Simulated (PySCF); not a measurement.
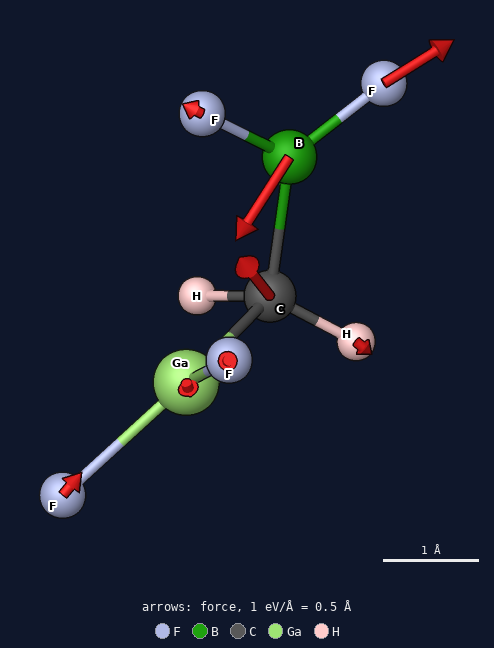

Starting geometry of CH₂BF₄Ga with the computed forces as red arrows. A ball-and-stick model, seen from a free direction.

The start comes from GFN2-xTB. Its atoms were then displaced at random by about 0.01 Å.

Level of theory: PBE0-D3(BJ)/def2-SVP geometry optimisation, gas phase in PySCF 2.14.0, density-fitted response routines. 

### Is this structure relaxed? If not, where do the atoms go?

It isn't relaxed: the largest force vector, on the B atom, is 2.13 eV/Å. The final displacements have little in common with the starting forces (cosine between the two patterns −0.01). The atom that moves furthest after the best rigid fit is an F atom (0.95 Å). Largest moves by element: F 0.95 Å, H 0.18 Å, C 0.18 Å, Ga 0.12 Å, B 0.10 Å. Among the contacts that change: C–Ga 2.016 → 1.943 Å, B–C 1.593 → 1.551 Å, B–F 1.279 → 1.318 Å, F–Ga 1.770 → 1.743 Å. Bond angles that change, for instance: B–C–Ga 100.5° → 110.2°, Ga–C–H 114.9° → 105.7°, F–B–C 126.3° → 121.7°. Among other motions, groups turn about B–C by about 45°. The energy falls by 21.6 kJ/mol in 17 geometry steps. The run took 2 min on 1 thread of Arm Neoverse V2 (shared host).
